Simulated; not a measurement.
# Zn/BN/Cu: the effect of an inserted layer, part 2 of 6

The clean Zn/BN/Cu junction against two with a changed interface. The lower electrode is Zn hcp(0001), the upper one Cu fcc(111); the barrier is BN zinc blende(111) (whole bilayers). In the first transport cell, after relaxation, the nearest pair of electrode and barrier is Zn–N at 2.06 Å, along the normal, at the lower face and Cu–B at 2.48 Å, at a slant, at the upper one. Added layers are forced onto the same net, whatever their own spacing. All share a net of side 2.613 Å, which strains the lower electrode by -1.8 %, the upper one by +1.8 % and the barrier by +1.8 %, against typed lattice constants near PBE's. The first steps treat the bulk electrodes alone.

PBE DFT, plane waves, PAW files (the session's first sound run).

So far. Step 3 (The strained electrode, 3 atoms, electrode Cu fcc(111)): Little changed from the start: no atom moved by 0.005 Å and no cell edge by 0.1 %.

## Step 4: Relaxing the interfaces, 16 atoms

System of this step: Zn/BN/Cu. The cell holds 16 atoms: 4 Zn, 4 N, 4 B and 4 Cu. Cell: a = 2.613 Å, b = 2.613 Å, c = 40.045 Å, α = 90.0°, β = 90.0°, γ = 120.0°. Vacuum lies along c.

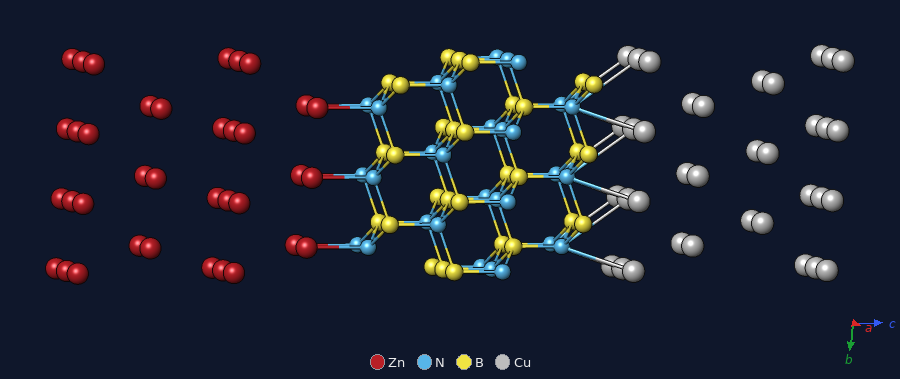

The cell of this step (zinc red, nitrogen blue, boron yellow, copper light grey). Bonds to atoms that aren't drawn are left out. 2×3×1 cells are drawn. Some periodic images of atoms are drawn too.

Tunnelling depends exponentially on distance, so the interfaces are relaxed first. A short slab in vacuum serves: only the barrier and the layers next to it are taken over, and later cells can add or drop layers in the barrier's middle. The dipole correction removes the field that unlike faces would set up across the vacuum.

File input.yaml:

```yaml
crystal:
  lattice:
    - [2.613, 0.0, 0.0]
    - [-1.3065, 2.2629243801, 0.0]
    - [0.0, 0.0, 40.0454120093]
  atoms:
    - { symbol: Zn, position: [0.0, 0.0, 0.1997731974] }
    - { symbol: Zn, position: [0.33333333, 0.66666667, 0.2623424586] }
    - { symbol: Zn, position: [0.0, 0.0, 0.3249117198] }
    - { symbol: Zn, position: [0.33333333, 0.66666667, 0.3874809809] }
    - { symbol: "N", position: [0.33333333, 0.66666667, 0.4369248473] }
    - { symbol: B, position: [0.66666667, 0.33333333, 0.4498437718] }
    - { symbol: "N", position: [0.66666667, 0.33333333, 0.4886005452] }
    - { symbol: B, position: [0.0, 0.0, 0.5015194697] }
    - { symbol: "N", position: [0.0, 0.0, 0.5402762432] }
    - { symbol: B, position: [0.33333333, 0.66666667, 0.5531951676] }
    - { symbol: "N", position: [0.33333333, 0.66666667, 0.5919519411] }
    - { symbol: B, position: [0.66666667, 0.33333333, 0.6048708656] }
    - { symbol: Cu, position: [0.0, 0.0, 0.6451997087] }
    - { symbol: Cu, position: [0.33333333, 0.66666667, 0.6968754067] }
    - { symbol: Cu, position: [0.66666667, 0.33333333, 0.7485511046] }
    - { symbol: Cu, position: [0.0, 0.0, 0.8002268026] }
kpoints:
  mp_grid: { grid: [12, 12, 1] }
scf:
  occupations: { method: fermi_dirac, width: 0.1 }
  max_iter: 150
hamiltonian:
  xc: pbe
efield:
  axis: 3
  dipole_correction: true
relax:
  f_tol: 0.04
  max_steps: 60
output:
  forces: true
```

The run is started by

```
$ dft run input.yaml --threads 4 --pin off --max-ram 12288MiB --backend cpu --events-out ev --progress --plain --runs-dir out
```

Numbers of over 12 decimals in the logs are rounded to 6 here.

The log of the run:

```text
[...]
Crystal: 16 atoms, lattice volume = 236.789 Å³
Basis set: ecut = 420 eV, 4735 PW (Γ), exchange–correlation on 36×36×540 points (8 copies of the dense FFT grid, shifted against one another)
Bands: 94, of which v1, the nominal top of the filled ones, is band 78 counted from 1 (77 counted from 0)
Symmetry: 6 space group operations
[...]
k-points: 19 of 144 (time reversal used)
[...]
SCF iter   1: F=—  HF=-41942.982551 eV  |F-HF|=—  |Δ(HF+E_count)|=         —  Δρ=1.60e-2  dr2=3.42e1  ethr=1.77e-3  p=-0.050 e·Å  D=-3.83e-2 V/Å  ΔV_dip=1.53 eV  dr2_dipole=3.01e1  V_vac-E_F(+/−)=5.16/3.63 eV  ⟨swp⟩=9.3  Hψ=8777  notcnv=0  defer=79
efield: sawtooth ramp at fractional position 0.9500 (placed from the atoms, in the widest stretch of the axis that holds none; the zero of the levels goes with the place), width 0.1000; the density the first Hamiltonian is built on has a dipole p = -0.050 e·Å; the dipole correction subtracts the counter field D = -3.83e-2 V/Å, which shifts the + side's vacuum level by +1.53 eV against the − side's; the planar-averaged density in the ramp window peaks in size at 1.3e-4 e/Å³
[...]
SCF iter   2: F=—  HF=-41942.606267 eV  |F-HF|=—  |Δ(HF+E_count)|=   3.76e-1  Δρ=6.98e-3  dr2=1.07e0  ethr=1.77e-3  p=-0.023 e·Å  D=-1.75e-2 V/Å  ΔV_dip=0.70 eV  dr2_dipole=1.47e-1  V_vac-E_F(+/−)=4.87/4.17 eV  ⟨swp⟩=2.6  Hψ=2301  notcnv=0  defer=115
[...]
SCF iter   9: F=-41942.558543 eV  HF=-41942.558545 eV  |F-HF|=1.89e-6  |Δ(HF+E_count)|=   1.66e-5  Δρ=3.98e-5  dr2=1.07e-5  ethr=2.56e-8  p=-0.023 e·Å  D=-1.78e-2 V/Å  ΔV_dip=0.71 eV  dr2_dipole=8.05e-8  V_vac-E_F(+/−)=4.77/4.06 eV  ⟨swp⟩=4.8  Hψ=6639  notcnv=0
SCF 1 converged in 9 iterations: F = -41942.558543 eV  dr2 = 1.07e-5
[...]
relax step   1: F+E_penalty+E_count = -41942.55854334 eV  Δ(F+E_penalty+E_count) = +0.000e0 eV  max|allowed force component| = 1.754e0 eV/Å  Δτ_max = 0.0000 Å  (9 SCF iters, dr2 threshold 4.00e-5 eV, accepted)
[...]
SCF iter   1: F=—  HF=-41942.916216 eV  |F-HF|=—  |Δ(HF+E_count)|=         —  Δρ=1.34e-2  dr2=4.57e-1  ethr=2.91e-4  p=-0.023 e·Å  D=-1.78e-2 V/Å  ΔV_dip=0.71 eV  dr2_dipole=1.40e-1  V_vac-E_F(+/−)=4.75/4.04 eV  ⟨swp⟩=1.3  Hψ=7420  notcnv=0  defer=89
efield: sawtooth ramp at fractional position 0.9500 (handed on by an earlier solve), width 0.1000; the density the first Hamiltonian is built on has a dipole p = -0.023 e·Å; the dipole correction subtracts the counter field D = -1.78e-2 V/Å, which shifts the + side's vacuum level by +0.71 eV against the − side's; the planar-averaged density in the ramp window peaks in size at 3.3e-5 e/Å³
[...]
SCF iter   2: F=—  HF=-41942.861945 eV  |F-HF|=—  |Δ(HF+E_count)|=   5.43e-2  Δρ=9.62e-3  dr2=2.11e-1  ethr=2.91e-4  p=-0.022 e·Å  D=-1.70e-2 V/Å  ΔV_dip=0.68 eV  dr2_dipole=6.56e-2  V_vac-E_F(+/−)=4.67/3.99 eV  ⟨swp⟩=2.1  Hψ=3258  notcnv=0  defer=89
[...]
SCF iter   9: F=-41942.822685 eV  HF=-41942.822686 eV  |F-HF|=1.38e-6  |Δ(HF+E_count)|=   1.97e-6  Δρ=2.69e-5  dr2=1.84e-6  ethr=2.75e-8  p=-0.025 e·Å  D=-1.89e-2 V/Å  ΔV_dip=0.76 eV  dr2_dipole=1.53e-7  V_vac-E_F(+/−)=4.74/3.98 eV  ⟨swp⟩=4.1  Hψ=5211  notcnv=0
SCF 2 converged in 9 iterations: F = -41942.822685 eV  dr2 = 1.84e-6
relax step   2: F+E_penalty+E_count = -41942.82268452 eV  Δ(F+E_penalty+E_count) = -2.641e-1 eV  max|allowed force component| = 1.121e0 eV/Å  Δτ_max = 0.1084 Å  (9 SCF iters, dr2 threshold 1.00e-4 eV, accepted)
SCF iter   1: F=—  HF=-41943.050751 eV  |F-HF|=—  |Δ(HF+E_count)|=         —  Δρ=1.16e-2  dr2=5.19e-1  ethr=1.98e-3  p=-0.025 e·Å  D=-1.89e-2 V/Å  ΔV_dip=0.76 eV  dr2_dipole=1.96e-2  V_vac-E_F(+/−)=4.69/3.93 eV  ⟨swp⟩=4.8  Hψ=5008  notcnv=0  defer=91
[...]
SCF iter   8: F=-41942.955908 eV  HF=-41942.955929 eV  |F-HF|=2.09e-5  |Δ(HF+E_count)|=   1.59e-6  Δρ=5.26e-5  dr2=1.53e-5  ethr=3.53e-8  p=-0.024 e·Å  D=-1.83e-2 V/Å  ΔV_dip=0.73 eV  dr2_dipole=8.14e-6  V_vac-E_F(+/−)=4.72/3.99 eV  ⟨swp⟩=4.3  Hψ=5935  notcnv=0
SCF 3 converged in 8 iterations: F = -41942.955908 eV  dr2 = 1.53e-5
relax step   3: F+E_penalty+E_count = -41942.95590785 eV  Δ(F+E_penalty+E_count) = -1.332e-1 eV  max|allowed force component| = 3.754e-1 eV/Å  Δτ_max = 0.1179 Å  (8 SCF iters, dr2 threshold 7.86e-5 eV, accepted)
[...]
relax step   4: F+E_penalty+E_count = -41942.95615996 eV  Δ(F+E_penalty+E_count) = -2.521e-4 eV  max|allowed force component| = 9.373e-1 eV/Å  Δτ_max = 0.1318 Å  (9 SCF iters, dr2 threshold 1.58e-5 eV, accepted)
[...]
relax step   5: F+E_penalty+E_count = -41942.98072736 eV  Δ(F+E_penalty+E_count) = -2.457e-2 eV  max|allowed force component| = 1.300e-1 eV/Å  Δτ_max = 0.0435 Å  (6 SCF iters, dr2 threshold 9.85e-5 eV, accepted)
SCF iter   1: F=—  HF=-41942.983492 eV  |F-HF|=—  |Δ(HF+E_count)|=         —  Δρ=1.52e-3  dr2=5.51e-3  ethr=9.08e-5  p=-0.023 e·Å  D=-1.77e-2 V/Å  ΔV_dip=0.71 eV  dr2_dipole=1.35e-3  V_vac-E_F(+/−)=4.72/4.01 eV  ⟨swp⟩=3.7  Hψ=3727  notcnv=0  defer=118
[...]
SCF iter  10: F=-41942.982114 eV  HF=-41942.982114 eV  |F-HF|=3.82e-9  |Δ(HF+E_count)|=   4.71e-8  Δρ=1.99e-6  dr2=1.80e-8  ethr=6.41e-11  p=-0.023 e·Å  D=-1.76e-2 V/Å  ΔV_dip=0.71 eV  dr2_dipole=9.33e-9  V_vac-E_F(+/−)=4.72/4.01 eV  ⟨swp⟩=4.6  Hψ=6365  notcnv=0
SCF 6 converged in 10 iterations: F = -41942.982114 eV  dr2 = 1.80e-8
relax step   6: F+E_penalty+E_count = -41942.98211352 eV  Δ(F+E_penalty+E_count) = -1.386e-3 eV  max|allowed force component| = 2.998e-2 eV/Å  Δτ_max = 0.0202 Å  (10 SCF iters, accepted)
SCF converged after 10 iterations
Free energy (F): -41942.982114 eV
[...]
Internal energy: -41942.873764 eV  (E = F + TS)
E sigma→0 (E₀):  -41942.927939 eV
Entropy (-TS):   -0.108349 eV (-6.772 meV/atom)
Fermi energy:    7.113510 eV
Dipole field:    D = -0.017725 V/Å  (p = -0.023194 e·Å, saw-weighted, corrected)
Work function:   Φ+ = 4.7219 eV   Φ− = 4.0121 eV
Levels:          The Fermi level and band energies are counted from a zero that moves with the ramp; work functions are not
[...]
--- Forces (eV/Å), atoms counted from 1 ---
  atom   1  Zn     0.00000000    -0.00000000    -0.00008627
  atom   2  Zn    -0.00000000     0.00000000    -0.00267648
  atom   3  Zn     0.00000000    -0.00000000    -0.00139491
  atom   4  Zn    -0.00000000     0.00000000    -0.01003713
  atom   5  N      0.00000000     0.00000000    -0.01065361
  atom   6  B      0.00000000    -0.00000000     0.00603568
  atom   7  N      0.00000000     0.00000000    -0.01217195
  atom   8  B      0.00000000    -0.00000000     0.01557580
  atom   9  N     -0.00000000     0.00000000    -0.00335697
  atom  10  B      0.00000000    -0.00000000    -0.00273669
  atom  11  N     -0.00000000     0.00000000     0.02998302
  atom  12  B      0.00000000    -0.00000000    -0.01449331
  atom  13  Cu    -0.00000000     0.00000000     0.00940681
  atom  14  Cu    -0.00000000     0.00000000    -0.00054351
  atom  15  Cu    -0.00000000    -0.00000000    -0.00062940
  atom  16  Cu     0.00000000    -0.00000000    -0.00210377
  max |Σ_I F_I| component: 1.17e-4 eV/Å
--- Relaxed structure (6 steps of the walk, 6 accepted, 0 SCFs on fresh bases) ---
  F+E_penalty+E_count = -41942.98211352 eV   max|allowed force component| = 2.998e-2 eV/Å
  atoms:
    - { symbol: Zn, position: [-1.60168410974301e-17, -2.9490299091605714e-17, 0.197581] }
    - { symbol: Zn, position: [0.333333, 0.666667, 0.260854] }
    - { symbol: Zn, position: [-1.7273116518856472e-17, -2.9490299091605714e-17, 0.323827] }
    - { symbol: Zn, position: [0.333333, 0.666667, 0.382914] }
    - { symbol: N, position: [0.333333, 0.666667, 0.434274] }
    - { symbol: B, position: [0.666667, 0.333333, 0.445454] }
    - { symbol: N, position: [0.666667, 0.333333, 0.486048] }
    - { symbol: B, position: [-1.4767168579900948e-17, -2.9490299091605727e-17, 0.498225] }
    - { symbol: N, position: [-1.6258233910787964e-17, -2.949029909160572e-17, 0.538297] }
    - { symbol: B, position: [0.333333, 0.666667, 0.550544] }
    - { symbol: N, position: [0.333333, 0.666667, 0.590749] }
    - { symbol: B, position: [0.666667, 0.333333, 0.603232] }
    - { symbol: Cu, position: [-2.6788440035771077e-17, -2.949029909160572e-17, 0.652503] }
    - { symbol: Cu, position: [0.333333, 0.666667, 0.704936] }
    - { symbol: Cu, position: [0.666667, 0.333333, 0.756072] }
[...]
```

Elapsed: 60 s, on 4 threads of Arm Neoverse V2, shared host; peak memory 0.97 GiB; 3.9 min of CPU time.

Step by step:

```tsv
step	energy less that of the first step (eV)	largest force component (eV/Å)
1	0.0000	1.7536
2	-0.2641	1.1212
3	-0.3974	0.3754
4	-0.3976	0.9373
5	-0.4222	0.1300
6	-0.4236	0.0300
```

The run keeps the 6 symmetry operations that it works with, so distortions that break them were not tested.

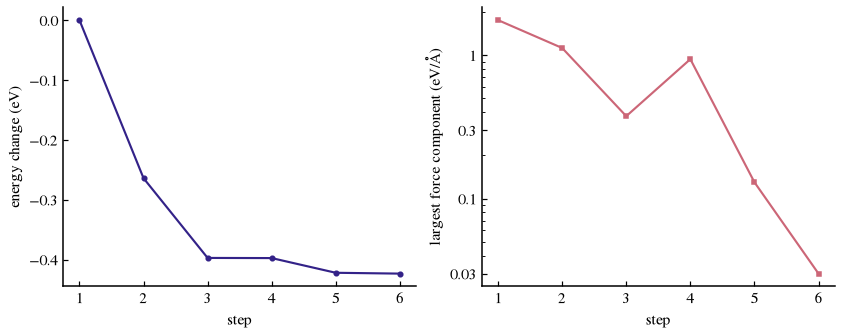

Energy and largest force along the relaxation.

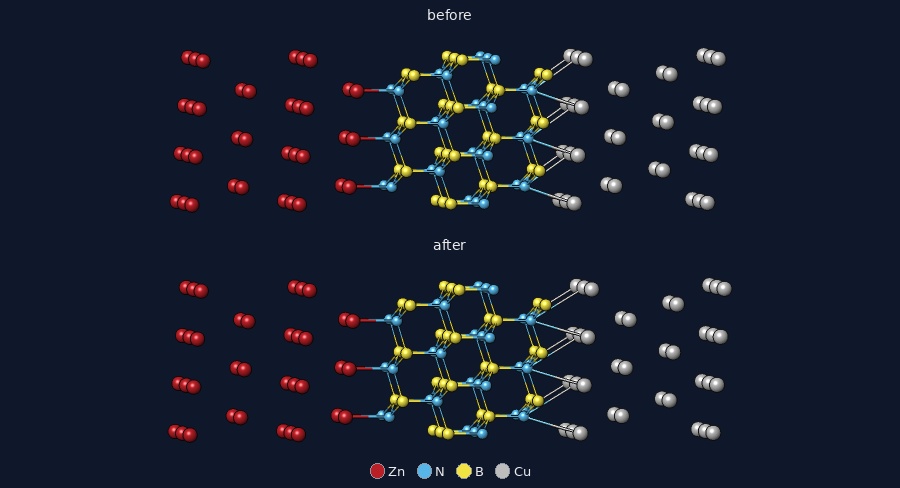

Before and after, at one scale. Bonds to atoms that aren't drawn are left out.

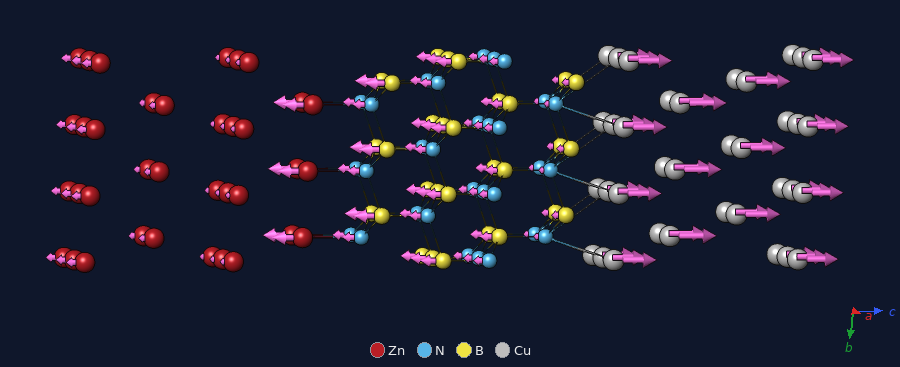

Displacements in the relaxation, exaggerated; the longest in the cell stands for 0.32 Å. Bonds to atoms that aren't drawn are left out. 2×3×1 cells are drawn. Some periodic images of atoms are drawn too.

The atoms that moved most (Å):

```tsv
atom	dx	dy	dz	length
Cu14	0.000	0.000	0.323	0.323
Cu15	0.000	0.000	0.301	0.301
Cu13	0.000	0.000	0.292	0.292
Cu16	0.000	0.000	0.273	0.273
Zn4	0.000	0.000	-0.183	0.183
B6	0.000	0.000	-0.176	0.176
B8	0.000	0.000	-0.132	0.132
B10	0.000	0.000	-0.106	0.106
```

Final coordinates:

```cif
data_structure
_symmetry_space_group_name_H-M 'P 1'
_symmetry_Int_Tables_number 1
_cell_length_a 2.6130
_cell_length_b 2.6130
_cell_length_c 40.0454
_cell_angle_alpha 90.000
_cell_angle_beta 90.000
_cell_angle_gamma 120.000
_cell_volume 236.79
loop_
_atom_site_label
_atom_site_type_symbol
_atom_site_fract_x
_atom_site_fract_y
_atom_site_fract_z
_atom_site_occupancy
Zn1 Zn 0.00000 0.00000 0.19758 1
Zn2 Zn 0.33333 0.66667 0.26085 1
Zn3 Zn 0.00000 0.00000 0.32383 1
Zn4 Zn 0.33333 0.66667 0.38291 1
N5 N 0.33333 0.66667 0.43427 1
B6 B 0.66667 0.33333 0.44545 1
N7 N 0.66667 0.33333 0.48605 1
B8 B 0.00000 0.00000 0.49823 1
N9 N 0.00000 0.00000 0.53830 1
B10 B 0.33333 0.66667 0.55054 1
N11 N 0.33333 0.66667 0.59075 1
B12 B 0.66667 0.33333 0.60323 1
Cu13 Cu 0.00000 0.00000 0.65250 1
Cu14 Cu 0.33333 0.66667 0.70494 1
Cu15 Cu 0.66667 0.33333 0.75607 1
Cu16 Cu 0.00000 0.00000 0.80703 1
```

Numbers from this step:

| Property | Result |
| --- | --- |
| free energy | -41942.9821 eV |
| Fermi energy | 7.114 eV |
| work function, upper face | 4.722 eV |
| work function, lower face | 4.012 eV |
| dipole moment | -0.02319 e·Å |
| dipole field | -0.01772 V/Å |

The largest force component on a free atom ends at 0.030 eV/Å. The work functions of the outer faces are 4.01 and 4.72 eV.

(Continued in part 3 of 6.)

[Logs are printed without paths, hosts, clocks, repeated set-up lines and the standing remarks that a program may print on its own settings, such as how far it seeks lower states.]

[Hosts, paths, dates, database ids (printed as entryN), source tags and the programs' standing remarks are cut or masked in the printed files.]
